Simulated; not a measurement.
## 1T-SrClBr bilayer (like faces together) in a perpendicular field

Aim: how the 1T-SrClBr bilayer (like faces together) screens a field along its normal, and what the field does to its bands. A positive field points along +c.

Program: an electronic-structure code. Level of theory: plane-wave DFT, PBE-D3(BJ), built-in PAW, in the first sound run; inputs show where later runs differ. Results are calculated unless marked as measured.

### 1. The starting structure

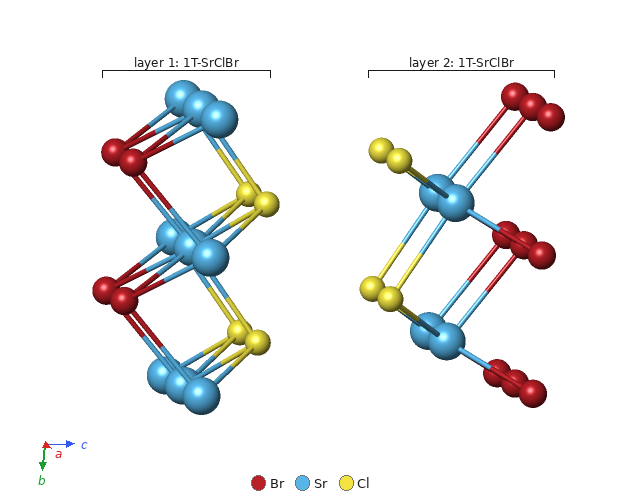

The cell as given, from the side, with the c axis across the page (bromine red, strontium blue, chlorine yellow). 2×2×1 cells are drawn. Bonds to atoms that aren't drawn are left out. Some periodic images of atoms are drawn too.

The cell holds 6 atoms: 2 Br, 2 Sr and 2 Cl. Its edges and angles: a = 4.133 Å, b = 4.133 Å, c = 51.440 Å, α = 90.0°, β = 90.0°, γ = 120.0°. Regions: layer 1: 1T-SrClBr, 3 atoms (1 Br, 1 Sr and 1 Cl); layer 2: 1T-SrClBr, 3 atoms (1 Br, 1 Sr and 1 Cl). Vacuum lies along c.

### 2. Relaxation

The starting cell is a guess, so the in-plane lattice and the atoms are relaxed first, with the slab cut off from its images along the normal.

input.yaml reads:

```yaml
crystal:
  lattice:
    - [4.133165, 0.0, 0.0]
    - [-2.0665825, 3.579425888, 0.0]
    - [0.0, 0.0, 51.4402445198]
  atoms:
    - { symbol: Br, position: [0.6666666667, 0.3333333333, 0.4004646594] }
    - { symbol: Sr, position: [0.0, 0.0, 0.4380895608] }
    - { symbol: Cl, position: [0.3333333333, 0.6666666667, 0.4698679504] }
    - { symbol: Br, position: [0.0, 0.0, 0.5995353406] }
    - { symbol: Sr, position: [0.3333333333, 0.6666666667, 0.5619104392] }
    - { symbol: Cl, position: [0.6666666667, 0.3333333333, 0.5301320496] }
  periodic: [true, true, false]
kpoints:
  mp_grid: { grid: [12, 12, 1] }
hamiltonian:
  xc: pbe
  dispersion: d3bj
scf:
  occupations: { method: fermi_dirac, width: 0.05 }
  convergence: { dr2_threshold: 1.0e-09 }
relax:
  f_tol: 0.004
  max_steps: 90
  cell: {}
output:
  write_potential: true
  write_density: true
  volumetric_format: npy
```

Started as:

```bash
dft run input.yaml --threads 4 --pin off --max-ram 6144MiB --backend cpu --events-out ev --progress --plain --runs-dir out
```

Numbers of over 12 decimals in the logs are rounded to 6 here.

Log:

```text
Warning: relax.cell: scf.convergence.dr2_threshold = 1e-9 eV is looser than the 1.46460239763e-10 eV advised for a relaxation that steers and ends on the stress (1e-10 eV for each atom of the cell: 6, times the square of relax.cell.stress_2d_tol = 0.05 N/m over 20.2 Å (the atoms' height at the walk's start and 5 Å past either face), 2.470e-2 GPa, over a crystal's default 0.05). What an SCF threshold leaves in a stress goes as its square root, and in the free energy as the threshold itself, and one threshold admits the most on a small cell: [figures from the program's tests cut] Set scf.convergence.dr2_threshold to 1.46460239763e-10 eV or tighter. [rest of the remark cut]
Engine: dft, x86_64-unknown-linux-gnu
Pseudopotentials: kind: paw
Pseudopotential: Br, paw, valence charge 7, recommended cutoff 420 eV (normal), Br.paw
Pseudopotential: Sr, paw, valence charge 10, recommended cutoff 420 eV (normal), Sr.paw
Pseudopotential: Cl, paw, valence charge 7, recommended cutoff 420 eV (normal), Cl.paw
Functional definition: PBE
  parameter kappa = 0.804
  parameter beta = 0.066725
  exchange = pbe_x(kappa = kappa, mu = beta*pi^2/3)
  correlation = pbe_c(beta = beta)
Crystal: 6 atoms, lattice volume = 761.025 Å³
Basis set: ecut = 420 eV, 14703 PW (Γ), exchange–correlation on 60×60×720 points (8 copies of the dense FFT grid, shifted against one another)
Bands: 30, of which v1, the nominal top of the filled ones, is band 24 counted from 1 (23 counted from 0)
Symmetry: 6 space group operations
Space group: P3m1 (ITA 156), of the structure as read, at distance tolerance 9.1e-5 Å
k-points: 19 of 144 (time reversal used)
Non-local potential: Br, projectors of the file, l = 0: 2, l = 1: 2, l = 2: 2
Non-local potential: Sr, projectors of the file, l = 0: 3, l = 1: 2, l = 2: 2
Non-local potential: Cl, projectors of the file, l = 0: 2, l = 1: 2, l = 2: 2
PAW form: soft (Blöchl's): semilocal exchange-correlation on the pseudo side does not see the compensation charge
PAW one-centre angular grid: Br, 110 points (default); XC on 64 Gauss nodes
PAW one-centre angular grid: Sr, 110 points (default); XC on 64 Gauss nodes
PAW one-centre angular grid: Cl, 110 points (default); XC on 64 Gauss nodes
Initial density: superposition of atomic densities (neutral atoms: chi_scale 0, normalization atom), corrected by the library's trained network
Initial wavefunctions: pseudopotential atomic-orbital guess
Functional: x = pbe(κ = 0.804, μ = 0.219515), c = pbe(β = 0.066725)
SCF iter   1: F=—  HF=-14828.109220 eV  |F-HF|=—  |Δ(HF+E_count)|=         —  Δρ=3.55e-4  dr2=2.63e-3  ethr=1.77e-3  ⟨swp⟩=25.5  Hψ=6358  notcnv=0
preconditioner: auto → Resta (q_TF=auto, 1.721 Å⁻¹)  ε∞=1.5  [insulator: Δε(μ)=4.425 eV  Ē_g=13.197 eV  σ=0.050 eV  W_gap=1.00  n_scr=28 (ndim 8)  ℏωp=8.9 eV  f_vac=0.729  D(μ)=0.00/eV (n_scr^D=0)  ε∞_Penn≈1.5  vacuum switching on, ρ_ref=1.3e-2 e/Å³]
SCF iter   2: F=—  HF=-14828.113344 eV  |F-HF|=—  |Δ(HF+E_count)|=   4.12e-3  Δρ=1.88e-4  dr2=4.52e-4  ethr=5.48e-6  ⟨swp⟩=4.2  Hψ=1883  notcnv=0  defer=34
SCF iter   3: F=—  HF=-14828.113895 eV  |F-HF|=—  |Δ(HF+E_count)|=   5.51e-4  Δρ=8.25e-5  dr2=1.01e-4  ethr=9.43e-7  ⟨swp⟩=2.7  Hψ=972  notcnv=0  defer=34
SCF iter   4: F=—  HF=-14828.114157 eV  |F-HF|=—  |Δ(HF+E_count)|=   2.62e-4  Δρ=2.76e-5  dr2=1.78e-5  ethr=2.10e-7  ⟨swp⟩=3.1  Hψ=1079  notcnv=0  defer=34
SCF iter   5: F=—  HF=-14828.114146 eV  |F-HF|=—  |Δ(HF+E_count)|=   1.09e-5  Δρ=9.94e-6  dr2=1.56e-6  ethr=3.70e-8  ⟨swp⟩=3.0  Hψ=1034  notcnv=0  defer=34
SCF iter   6: F=—  HF=-14828.114220 eV  |F-HF|=—  |Δ(HF+E_count)|=   7.41e-5  Δρ=3.46e-6  dr2=6.14e-8  ethr=3.25e-9  ⟨swp⟩=3.2  Hψ=1070  notcnv=0  defer=34
SCF iter   7: F=—  HF=-14828.114220 eV  |F-HF|=—  |Δ(HF+E_count)|=   7.95e-8  Δρ=1.08e-6  dr2=1.18e-8  ethr=1.28e-10  ⟨swp⟩=2.9  Hψ=1168  notcnv=0  defer=34
SCF iter   8: F=—  HF=-14828.114220 eV  |F-HF|=—  |Δ(HF+E_count)|=   1.24e-8  Δρ=2.88e-7  dr2=2.05e-9  ethr=2.46e-11  ⟨swp⟩=2.6  Hψ=1036  notcnv=0  defer=34
SCF iter   9: F=-14828.114220 eV  HF=-14828.114220 eV  |F-HF|=3.27e-10  |Δ(HF+E_count)|=  8.15e-10  Δρ=9.71e-8  dr2=9.55e-11  ethr=2.08e-12  ⟨swp⟩=12.1  Hψ=4783  notcnv=0
SCF 1 converged in 9 iterations: F = -14828.114220 eV  dr2 = 9.55e-11
  greatest PAW one-centre occupation: 0.987 electrons in one spin orbital (limit 2), on the Sr atom at site 1 (counted from 0), in its partial waves of l = 0
relax step   1: F+E_penalty+E_count = -14828.11422042 eV  Δ(F+E_penalty+E_count) = +0.000e0 eV  max|allowed force component| = 5.822e-1 eV/Å  Δτ_max = 0.0000 Å  P = +2.479 N/m  Ω = 761.025 Å³  fix = [c, alpha, beta]  reactions: c +0.000 N/m  (9 SCF iters, accepted)
Crystal: 6 atoms, lattice volume = 799.065 Å³
Basis set: ecut = 420 eV, 15537 PW (Γ), exchange–correlation on 60×60×720 points (8 copies of the dense FFT grid, shifted against one another)
Initial density: handed on by an earlier stage of this run
Initial wavefunctions: those handed on with the density
iter 1 solved again at ethr=3.24e-4 eV; its pass at ethr=3.10e-3 eV (dr2=1.56e-1 eV) is discarded
SCF iter   1: F=—  HF=-14828.422455 eV  |F-HF|=—  |Δ(HF+E_count)|=         —  Δρ=2.56e-3  dr2=1.74e-1  ethr=3.24e-4  ⟨swp⟩=2.9  Hψ=5354  notcnv=0
eigensolver tolerance schedule calibrated: the retry pair's looser diagonalisation under-reported the residual by θ = 0.11 (0.11/decade); ethr = c·dr2/N_el runs at the constant in force after the calibration composes with the one it found (an armed cap, an earlier calibration), c = 8.5e-2
preconditioner: auto → Resta (q_TF=auto, 1.707 Å⁻¹)  ε∞=1.4  [insulator: Δε(μ)=4.958 eV  Ē_g=13.352 eV  σ=0.050 eV  W_gap=1.00  n_scr=26 (ndim 8)  ℏωp=8.7 eV  f_vac=0.738  D(μ)=0.00/eV (n_scr^D=0)  ε∞_Penn≈1.4  vacuum switching on, ρ_ref=1.3e-2 e/Å³]
SCF iter   2: F=—  HF=-14828.380202 eV  |F-HF|=—  |Δ(HF+E_count)|=   4.23e-2  Δρ=1.13e-3  dr2=1.37e-2  ethr=3.09e-4  ⟨swp⟩=4.9  Hψ=1140  notcnv=0
SCF iter   3: F=—  HF=-14828.377166 eV  |F-HF|=—  |Δ(HF+E_count)|=   3.04e-3  Δρ=5.15e-4  dr2=2.47e-3  ethr=2.43e-5  ⟨swp⟩=3.3  Hψ=1208  notcnv=0
SCF iter   4: F=—  HF=-14828.377299 eV  |F-HF|=—  |Δ(HF+E_count)|=   1.32e-4  Δρ=2.31e-4  dr2=1.02e-3  ethr=4.39e-6  ⟨swp⟩=2.8  Hψ=1033  notcnv=0
SCF iter   5: F=—  HF=-14828.377121 eV  |F-HF|=—  |Δ(HF+E_count)|=   1.77e-4  Δρ=7.09e-5  dr2=4.07e-5  ethr=1.81e-6  ⟨swp⟩=3.0  Hψ=1077  notcnv=0
SCF iter   6: F=—  HF=-14828.377148 eV  |F-HF|=—  |Δ(HF+E_count)|=   2.72e-5  Δρ=1.81e-5  dr2=5.84e-6  ethr=7.22e-8  ⟨swp⟩=3.2  Hψ=1363  notcnv=0
[...]
relax step   6: F+E_penalty+E_count = -14828.58997718 eV  Δ(F+E_penalty+E_count) = -7.531e-3 eV  max|allowed force component| = 4.256e-2 eV/Å  Δτ_max = 0.1955 Å  P = -0.040 N/m  Ω = 908.160 Å³  energy of the carried Pulay correction = -1.016e-3 eV  fix = [c, alpha, beta]  reactions: c -0.000 N/m  (10 SCF iters, accepted)
[...]
relax step   7: F+E_penalty+E_count = -14828.59059943 eV  Δ(F+E_penalty+E_count) = -6.222e-4 eV  max|allowed force component| = 4.311e-2 eV/Å  Δτ_max = 0.0316 Å  P = +0.018 N/m  Ω = 908.782 Å³  energy of the carried Pulay correction = -1.020e-3 eV  fix = [c, alpha, beta]  reactions: c +0.000 N/m  (8 SCF iters, accepted)
[...]
relax step   8: F+E_penalty+E_count = -14828.59091355 eV  Δ(F+E_penalty+E_count) = -3.141e-4 eV  max|allowed force component| = 1.318e-2 eV/Å  Δτ_max = 0.0126 Å  P = +0.018 N/m  Ω = 909.640 Å³  energy of the carried Pulay correction = -1.025e-3 eV  fix = [c, alpha, beta]  reactions: c +0.000 N/m  (7 SCF iters, accepted)
[...]
relax step   9: F+E_penalty+E_count = -14828.59094825 eV  Δ(F+E_penalty+E_count) = -3.470e-5 eV  max|allowed force component| = 6.259e-4 eV/Å  Δτ_max = 0.0021 Å  P = +0.006 N/m  Ω = 909.660 Å³  energy of the carried Pulay correction = -1.025e-3 eV  fix = [c, alpha, beta]  reactions: c +0.000 N/m  (6 SCF iters, accepted)
Basis set: ecut = 420 eV, 17769 PW (Γ), exchange–correlation on 64×64×720 points (8 copies of the dense FFT grid, shifted against one another)
Initial wavefunctions: pseudopotential atomic-orbital guess (no wavefunctions were taken with the density)
iter 1 solved again at ethr=4.87e-6 eV; its pass at ethr=3.10e-3 eV (dr2=2.34e-3 eV) is discarded
SCF iter   1: F=—  HF=-14828.592498 eV  |F-HF|=—  |Δ(HF+E_count)|=         —  Δρ=6.03e-5  dr2=3.76e-6  ethr=4.87e-6  ⟨swp⟩=4.8  Hψ=8469  notcnv=0
eigensolver tolerance schedule: the retry pair's looser diagonalisation over-reported the residual by 620.28 of it (diagonalisation noise at 39.21 of the residual, at the tolerance the schedule requests for it); recorded, not acted on — ethr = c·dr2/N_el stays at c = 1.0e-1
preconditioner: auto → Resta (q_TF=auto, 1.671 Å⁻¹)  ε∞=1.4  [insulator: Δε(μ)=5.017 eV  Ē_g=13.345 eV  σ=0.050 eV  W_gap=1.00  n_scr=68 (ndim 8)  ℏωp=8.2 eV  f_vac=0.767  D(μ)=0.00/eV (n_scr^D=0)  ε∞_Penn≈1.4  vacuum switching on, ρ_ref=1.3e-2 e/Å³]
SCF iter   2: F=—  HF=-14828.592952 eV  |F-HF|=—  |Δ(HF+E_count)|=   4.55e-4  Δρ=3.08e-5  dr2=1.05e-6  ethr=7.83e-9  ⟨swp⟩=4.1  Hψ=1726  notcnv=0
SCF iter   3: F=—  HF=-14828.593053 eV  |F-HF|=—  |Δ(HF+E_count)|=   1.01e-4  Δρ=6.11e-6  dr2=4.10e-7  ethr=2.18e-9  ⟨swp⟩=2.8  Hψ=1104  notcnv=0
SCF iter   4: F=—  HF=-14828.593057 eV  |F-HF|=—  |Δ(HF+E_count)|=   3.64e-6  Δρ=1.31e-6  dr2=1.68e-8  ethr=8.53e-10  ⟨swp⟩=2.6  Hψ=974  notcnv=0
SCF iter   5: F=—  HF=-14828.593057 eV  |F-HF|=—  |Δ(HF+E_count)|=   5.50e-8  Δρ=4.62e-7  dr2=1.73e-9  ethr=3.50e-11  ⟨swp⟩=2.7  Hψ=1116  notcnv=0
SCF iter   6: F=-14828.593057 eV  HF=-14828.593057 eV  |F-HF|=5.69e-9  |Δ(HF+E_count)|=   2.52e-9  Δρ=1.49e-7  dr2=1.27e-10  ethr=2.08e-12  ⟨swp⟩=19.4  Hψ=5684  notcnv=0
SCF 10 converged in 6 iterations: F = -14828.593057 eV  dr2 = 1.27e-10
relax step  10: F+E_penalty+E_count = -14828.59305680 eV  Δ(F+E_penalty+E_count) = -2.109e-3 eV  max|allowed force component| = 3.742e-4 eV/Å  Δτ_max = 0.0000 Å  P = +0.033 N/m  Ω = 909.660 Å³  fix = [c, alpha, beta]  reactions: c +0.000 N/m  stress off target by 3.29e-2 N/m on what of the cell is left free  SCF on the basis re-selected at this cell (its energy is not comparable with the rows above)  (6 SCF iters)
basis re-selected at this cell: Δ(F+E_penalty+E_count) = -2.109e-3 eV, ΔP = +0.027 N/m vs the last step (what re-selecting the basis moved, of the pressure what is left beyond the Pulay correction that the steps carried, after the strain that the cell walked since its last selection, with what the two solves' SCF thresholds leave and, on support functions, any second-order correction that the steps lacked; it is no measure of the basis error at this ecutwfc). The dense FFT grid was sized anew with the basis: this SCF ran on 32×32×360 points, the steps before it on 30×30×360, so part of this shift can come from that change (see relax.cell in the input reference). [rest of the remark cut]
WARN: The output density's exchange-correlation potential varies sharply where the density is thin. Do not read a vacuum level from v_tot or v_xc, or from such a field of the output density. On a cell that repeats whose density bears no net charge and no dipole along the vacuum's axis use v_es (v_loc + v_h of the components); under efield.dipole_correction with no amplitude use v_es + v_field, which holds any externa [...]
SCF converged after 6 iterations
Free energy (F): -14828.593057 eV
Harris-Foulkes:  -14828.593057 eV  (|F-HF|=5.69e-9)
Internal energy: -14828.593057 eV  (E = F + TS)
E sigma→0 (E₀):  -14828.593057 eV
Fermi energy:    -5.059380 eV
--- Per-component energies (eV) ---
  E_band       = -803.803034
  E_kinetic    = 1081.043234
  E_local      = -114566.346589  (includes V_loc(G=0)·N_el)
  E_nonlocal   = 601.576346
  E_hartree    = 56478.196501
  E_xc         = -1092.213796
  E_vxc        = -778.079880  (∫ρ·V_xc dr)
  E_paw        = -11201.244429  (= ΣΔE_a)
  E_vpaw       = -98.388138  (= ΣTr[D̂ρ^β])
  E_aug_tail   = 0.000178  (compensation charges beyond the density's cutoff)
  E_ewald      = 53871.462742
  E_disp       = -1.067243  (pairwise vdW)
  E_smearing   = -0.000000  (= −TS)
  E_closure    = 0.000000  (closes the sum)
  Σ components = -14828.593057   (vs F -14828.593057, Δ=0.00e0)
--- Forces (eV/Å), atoms counted from 1 ---
  atom   1  Br     0.00000000     0.00000000    -0.00034407
  atom   2  Sr     0.00000000    -0.00000000     0.00001113
  atom   3  Cl    -0.00000000    -0.00000000     0.00024901
  atom   4  Br     0.00000000     0.00000000     0.00037358
  atom   5  Sr     0.00000000    -0.00000000     0.00006482
  atom   6  Cl     0.00000000    -0.00000000    -0.00035792
  max |Σ_I F_I| component: 3.45e-6 eV/Å
--- 2D stress c σ (N/m, compression-positive) ---
        0.032895       0.000000      -0.000000
       -0.000000       0.032895      -0.000000
       -0.000000      -0.000000       0.000000
  P = ½ c Tr σ = 0.0329 N/m
--- Band table (eV; the first three rows and the last of 19) ---
  k-point 0: bands = [... 20 lower, -7.9941, -7.7208, -7.7007, -7.7007, -2.6418, -1.9125 (-1.9125°), -1.5732, -1.5732, ... 2 higher]
  k-point 1: bands = [... 20 lower, -8.0137, -7.8154, -7.7201, -7.6650, -2.4846, -1.8099 (-1.8099°), -1.6601 (-1.6601°), -1.4942 (-1.4942°), ... 2 higher]
  k-point 2: bands = [... 20 lower, -8.0574, -7.9314, -7.7715, -7.6640, -2.1395, -1.8554 (-1.8554°), -1.5607 (-1.5607°), -1.3705 (-1.3705°), ... 2 higher]
  k-point 18: bands = [... 20 lower, -8.2075, -8.1339, -8.0528, -7.8900, -1.5888, -1.3684, -1.2095, -1.0054, ... 2 higher]
  ° read free of the cell's end (the report's vacuum.weakly_bound_levels)
--- Relaxed structure (9 steps of the walk, 9 accepted, 1 SCFs on fresh bases) ---
  F+E_penalty+E_count = -14828.59305680 eV   max|allowed force component| = 3.742e-4 eV/Å   (the final SCF, on the basis selected at the relaxed cell)
  cell:  # Å, volume = 909.6599 Å³
    - [4.518796, 0, 0]
    - [-2.259398, 3.913392, 0]
    - [0, 0, 51.4402445198]
  atoms:
    - { symbol: Br, position: [0.666667, 0.333333, 0.419467] }
    - { symbol: Sr, position: [3.312378751268746e-18, 6.624757502537493e-18, 0.450546] }
    - { symbol: Cl, position: [0.333333, 0.666667, 0.475918] }
    - { symbol: Br, position: [-5.076153704124109e-18, -1.0152307408248218e-17, 0.580446] }
    - { symbol: Sr, position: [0.333333, 0.666667, 0.549375] }
    - { symbol: Cl, position: [0.666667, 0.333333, 0.524247] }
```

Elapsed: 3.4 min, on 4 threads of Intel Xeon Platinum 8259CL at 2.50GHz (Skylake/Cascade Lake), shared host; peak memory 1.4 GiB; 12 min of CPU time.

Relaxation path:

| step | energy less that of the first step (eV) | largest force component (eV/Å) | volume (Å³) |
| --- | --- | --- | --- |
| 1 | 0.0000 | 0.5822 | 761.03 |
| 2 | -0.2630 | 0.0738 | 799.07 |
| 3 | -0.3714 | 0.0928 | 834.64 |
| 4 | -0.4400 | 0.0632 | 870.24 |
| 5 | -0.4682 | 0.0325 | 891.31 |
| 6 | -0.4758 | 0.0426 | 908.16 |
| 7 | -0.4764 | 0.0431 | 908.78 |
| 8 | -0.4767 | 0.0132 | 909.64 |
| 9 | -0.4767 | 0.0006 | 909.66 |
| 10* | -0.4788 | 0.0004 | 909.66 |

Relaxation steps marked * repeat the geometry before them on a plane-wave basis chosen anew for their cell, so energy and pressure can jump there.

The run keeps the 6 symmetry operations that it works with, so distortions that break them were not tested.

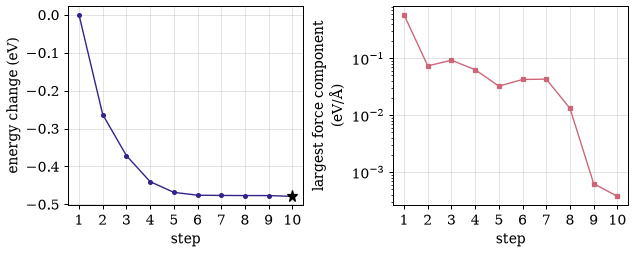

Energy and largest force along the relaxation. Stars mark steps on a basis chosen anew.

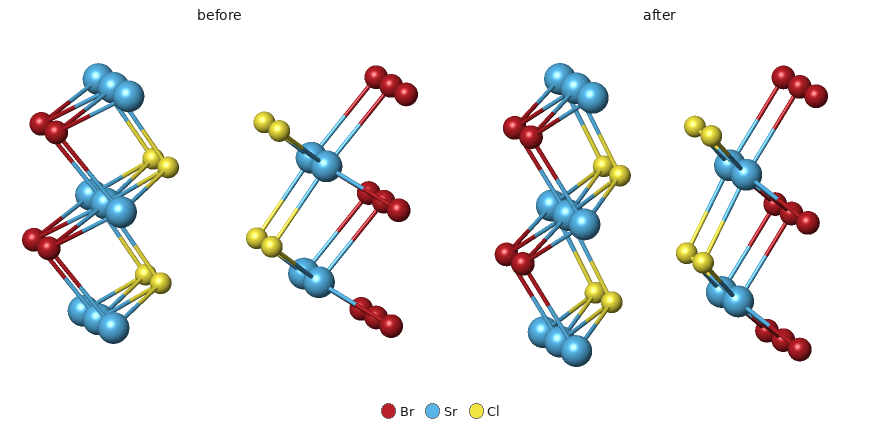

Before and after, at one scale. Bonds to atoms that aren't drawn are left out.

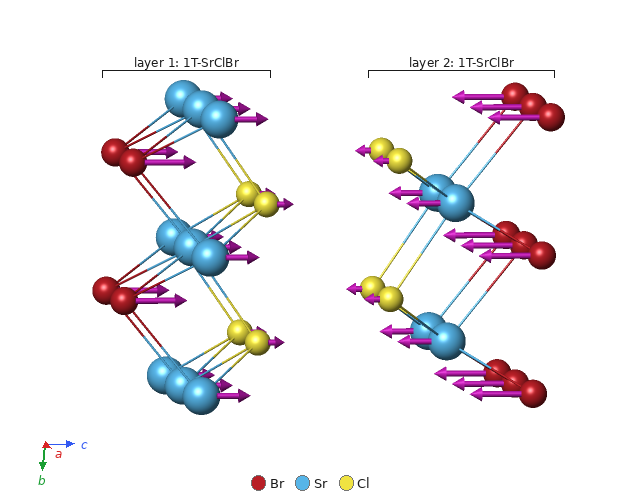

Displacements in the relaxation, exaggerated, measured against the changing cell; the longest in the cell stands for 0.98 Å. Bonds to atoms that aren't drawn are left out. 2×2×1 cells are drawn. Some periodic images of atoms are drawn too.

| cell as run | before | after | change |
| --- | --- | --- | --- |
| a (Å) | 4.133 | 4.519 | +9.3 % |
| b (Å) | 4.133 | 4.519 | +9.3 % |

The atoms that moved most (Å, along periodic axes as changes of fractional coordinates times the final cell, across vacuum about the mean position):

| atom | dx | dy | dz | length |
| --- | --- | --- | --- | --- |
| Br4 | 0.000 | 0.000 | -0.982 | 0.982 |
| Br1 | 0.000 | 0.000 | 0.978 | 0.978 |
| Sr5 | 0.000 | 0.000 | -0.645 | 0.645 |
| Sr2 | 0.000 | 0.000 | 0.641 | 0.641 |
| Cl3 | 0.000 | 0.000 | 0.311 | 0.311 |
| Cl6 | 0.000 | 0.000 | -0.303 | 0.303 |

Final coordinates:

```xyz
6
Lattice="4.5188 0.0000 0.0000 -2.2594 3.9134 0.0000 0.0000 0.0000 51.4402" Properties=species:S:1:pos:R:3
Br    2.2594    1.3045   21.5775
Sr    0.0000    0.0000   23.1762
Cl    0.0000    2.6089   24.4813
Br    0.0000    0.0000   29.8583
Sr    0.0000    2.6089   28.2600
Cl    2.2594    1.3045   26.9674
```

This step gave:

| Property | Result |
| --- | --- |
| gap on the k-mesh | 5.017 eV |

The lattice constant a goes from 4.133 to 4.519 Å.

(Continued in part 2 of 3.)

[Logs are printed without paths, hosts, clocks, repeated set-up lines and the standing remarks that a program may print on its own settings, such as how far it seeks lower states.]

[Hosts, paths, dates, database ids (printed as entryN), source tags and the programs' standing remarks are cut or masked in the printed files.]

[Maps of the electrostatic potential energy from the program leave out the sawtooth potential of an applied field or a dipole correction, so their vacuum need not be flat; planar profiles and work functions include it.]
